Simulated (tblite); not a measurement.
# FH2MoNOS (SMILES [NH2][Mo](=[O])([F])=[S]): levels of theory compared

Wanted: a comparison of 3 runs (GFN2-xTB, GFN1-xTB, IPEA1-xTB) of FH2MoNOS. Input form: a Python script.

The calculation is run with tblite 0.8.0.

**1. Starting point**

FH2MoNOS: 7 atoms, total charge 0, spin state singlet. As SMILES, `[NH2][Mo](=[O])([F])=[S]`. Geometry: a GFN2-xTB relaxation, a rough one for these elements and not checked as a minimum.

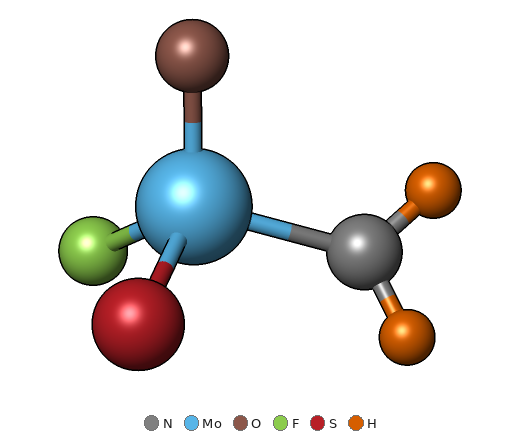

Viewed from a chosen angle; nitrogen grey, molybdenum blue, oxygen brown, fluorine green, sulfur red, hydrogen orange.

**2. A calculation of the kind “dissociation” at GFN2-xTB (run 1)**

The input, geom.xyz:

```xyz
7

N     -0.657200     0.756760     0.565430
Mo     0.421820    -0.574820    -0.227290
O      1.766540    -0.732830     0.694510
F     -0.512220    -2.075070    -0.516040
S      0.892880     0.201850    -2.168160
H     -0.656200     0.988770     1.562370
H     -1.255610     1.435340     0.089180
```

The input, calc.py:

```python
import json
import numpy as np
from tblite.interface import Calculator
from tblite.interface import symbols_to_numbers

symbols = list(map(str, np.loadtxt("geom.xyz", skiprows=2, usecols=0, dtype=str, ndmin=1)))
numbers = np.array(symbols_to_numbers(symbols))
positions = np.loadtxt("geom.xyz", skiprows=2, usecols=(1, 2, 3), ndmin=2) / 0.529177210903

def run(atoms, charge, uhf):
    tb = Calculator("GFN2-xTB", numbers[atoms], positions[atoms], charge=charge, uhf=uhf)
    tb.set("verbosity", 0)
    tb.add("spin-polarization", 1.0)
    return tb.singlepoint()

result = run(list(range(len(numbers))), 0, 0)
a, b = [0, 1, 3, 4, 5, 6], [2]  # atoms on either side of the bond
channels = [[0, 0, 0, 0], [1, 1, -1, 1], [-1, 1, 1, 1]]  # charge and unpaired electrons of a, then of b
print(f"whole molecule: E = {result.get('energy'):.8f} Eh")
print("fragment a:", " ".join(symbols[i] for i in a), "  fragment b:", " ".join(symbols[i] for i in b))
de = []
for qa, na, qb, nb in channels:
    ea, eb = run(a, qa, na).get("energy"), run(b, qb, nb).get("energy")
    de.append(float(ea + eb - result.get("energy")))
    print(f"a({qa:+d}, {na}) + b({qb:+d}, {nb}): E(a) = {ea:.6f}, E(b) = {eb:.6f} Eh, snapping energy {de[-1] * 27.211386:.3f} eV")
out = {k: np.asarray(result.get(k)).tolist() for k in ("energy", "gradient", "charges", "dipole", "orbital-energies", "orbital-occupations")}
out.update(symbols=symbols, positions=(positions * 0.529177210903).tolist(), snap=de)
json.dump(out, open("results.json", "w"))
```

Started as:

```
python calc.py
```

What it wrote:

```text
whole molecule: E = -18.17157585 Eh
fragment a: N Mo F S H H   fragment b: O
a(+0, 0) + b(+0, 0): E(a) = -14.010508, E(b) = -3.769421 Eh, snapping energy 10.657 eV
a(+1, 1) + b(-1, 1): E(a) = -13.562372, E(b) = -4.082869 Eh, snapping energy 14.322 eV
a(-1, 1) + b(+1, 1): E(a) = -14.223920, E(b) = -2.962463 Eh, snapping energy 26.808 eV
```

Wall time 0.6 s (1 thread of Intel Xeon at 2.50GHz (Skylake/Cascade Lake), shared host).

**3. A calculation of the kind “dissociation” at GFN1-xTB (run 2)**

The input, molecule.xyz:

```xyz
7

N     -0.657200     0.756760     0.565430
Mo     0.421820    -0.574820    -0.227290
O      1.766540    -0.732830     0.694510
F     -0.512220    -2.075070    -0.516040
S      0.892880     0.201850    -2.168160
H     -0.656200     0.988770     1.562370
H     -1.255610     1.435340     0.089180
```

The input, job.py:

```python
import json
import numpy as np
from tblite.interface import Calculator
from tblite.interface import symbols_to_numbers

symbols = list(map(str, np.loadtxt("molecule.xyz", skiprows=2, usecols=0, dtype=str, ndmin=1)))
numbers = np.array(symbols_to_numbers(symbols))
positions = np.loadtxt("molecule.xyz", skiprows=2, usecols=(1, 2, 3), ndmin=2) / 0.5291772

def run(atoms, charge, uhf):
    calculator = Calculator("GFN1-xTB", numbers[atoms], positions[atoms], charge=charge, uhf=uhf)
    calculator.set("verbosity", 0)
    return calculator.singlepoint()

result = run(list(range(len(numbers))), 0, 0)
a, b = [0, 1, 2, 3, 4, 6], [5]  # atoms on either side of the bond
channels = [[0, 1, 0, 1], [1, 0, -1, 0]]  # charge and unpaired electrons of a, then of b
print(f"whole molecule: E = {result.get('energy'):.8f} Eh")
print("fragment a:", " ".join(symbols[i] for i in a), "  fragment b:", " ".join(symbols[i] for i in b))
de = []
for qa, na, qb, nb in channels:
    ea, eb = run(a, qa, na).get("energy"), run(b, qb, nb).get("energy")
    de.append(float(ea + eb - result.get("energy")))
    print(f"a({qa:+d}, {na}) + b({qb:+d}, {nb}): E(a) = {ea:.6f}, E(b) = {eb:.6f} Eh, snapping energy {de[-1] * 627.5095:.3f} kcal/mol")
out = {k: np.asarray(result.get(k)).tolist() for k in ("energy", "gradient", "charges", "dipole", "orbital-energies", "orbital-occupations")}
out.update(symbols=symbols, positions=(positions * 0.529177210903).tolist(), snap=de)
json.dump(out, open("results.json", "w"))
```

Started as:

```
python job.py
```

What it wrote:

```text
whole molecule: E = -20.02375098 Eh
fragment a: N Mo O F S H   fragment b: H
a(+0, 1) + b(+0, 1): E(a) = -19.387653, E(b) = -0.401429 Eh, snapping energy 147.257 kcal/mol
a(+1, 0) + b(-1, 0): E(a) = -18.817709, E(b) = -0.567809 Eh, snapping energy 400.497 kcal/mol
```

Run time: 0.45 s. Hardware: 1 thread of Intel Xeon at 2.50GHz (Skylake/Cascade Lake), shared host.

**4. A calculation of the kind “dissociation” at IPEA1-xTB (run 3)**

Edit geom.xyz of step 2 so:

```diff
@@ -1,3 +1,3 @@
 7
-
+start geometry
 N     -0.657200     0.756760     0.565430
```

The input, xtb_job.py:

```python
# IPEA1-xTB bond snapping energies
import json
import numpy as np
from tblite.interface import Calculator
from tblite.interface import symbols_to_numbers

symbols = list(map(str, np.loadtxt("geom.xyz", skiprows=2, usecols=0, dtype=str, ndmin=1)))
numbers = np.array(symbols_to_numbers(symbols))
positions = np.loadtxt("geom.xyz", skiprows=2, usecols=(1, 2, 3), ndmin=2) / 0.5291772

def run(atoms, charge, uhf):
    xtb = Calculator("IPEA1-xTB", numbers[atoms], positions[atoms], charge=charge, uhf=uhf)
    xtb.set("verbosity", 0)
    return xtb.singlepoint()

wfn = run(list(range(len(numbers))), 0, 0)
a, b = [1, 2, 3, 4], [0, 5, 6]  # atoms on either side of the bond
channels = [[0, 1, 0, 1], [1, 0, -1, 0], [-1, 0, 1, 0]]  # charge and unpaired electrons of a, then of b
print(f"whole molecule: E = {wfn.get('energy'):.8f} Eh")
print("fragment a:", " ".join(symbols[i] for i in a), "  fragment b:", " ".join(symbols[i] for i in b))
de = []
for qa, na, qb, nb in channels:
    ea, eb = run(a, qa, na).get("energy"), run(b, qb, nb).get("energy")
    de.append(float(ea + eb - wfn.get("energy")))
    print(f"a({qa:+d}, {na}) + b({qb:+d}, {nb}): E(a) = {ea:.6f}, E(b) = {eb:.6f} Eh, snapping energy {de[-1] * 2625.4996:.3f} kJ/mol")
out = {k: np.asarray(wfn.get(k)).tolist() for k in ("energy", "gradient", "charges", "dipole", "orbital-energies", "orbital-occupations")}
out.update(symbols=symbols, positions=(positions * 0.529177210903).tolist(), snap=de)
json.dump(out, open("results.json", "w"))
```

Started as:

```
python xtb_job.py
```

What it wrote:

```text
whole molecule: E = -21.10196994 Eh
fragment a: Mo O F S   fragment b: N H H
a(+0, 1) + b(+0, 1): E(a) = -16.065325, E(b) = -4.770828 Eh, snapping energy 697.903 kJ/mol
a(+1, 0) + b(-1, 0): E(a) = -15.586779, E(b) = -4.974359 Eh, snapping energy 1419.955 kJ/mol
a(-1, 0) + b(+1, 0): E(a) = -16.349074, E(b) = -4.145282 Eh, snapping energy 1595.291 kJ/mol
```

Wall time 0.37 s (1 thread of Intel Xeon at 2.50GHz (Skylake/Cascade Lake), shared host).

**5. Overview of the runs**

```tsv
run	level	spin polarization	energy (Eh)	dipole moment (D)	HOMO energy (eV)	LUMO energy (eV)	wall time
1	GFN2-xTB	1	-18.171576	5.83	-11.09	-8.50	0.6 s
2	GFN1-xTB	–	-20.023751	6.12	-11.70	-8.19	0.45 s
3	IPEA1-xTB	–	-21.101970	6.37	-11.78	-7.36	0.37 s
```

**6. Outcome**

| quantity | value |
| --- | --- |
| run 3: total energy | -21.10197 Eh |
| run 3: dipole moment | 6.37 D |
| run 3: HOMO energy | -11.78 eV |
| run 3: LUMO energy | -7.36 eV |
| run 3: HOMO–LUMO gap | 4.42 eV |
| run 3: largest force on an atom | 1.918 eV/Å |

What this shows: The dipole moment runs from 5.83 D (GFN2-xTB) to 6.37 D (IPEA1-xTB). The HOMO–LUMO gap runs from 2.59 eV (GFN2-xTB) to 4.42 eV (IPEA1-xTB). All runs together took 1.4 s, the longest 0.6 s.
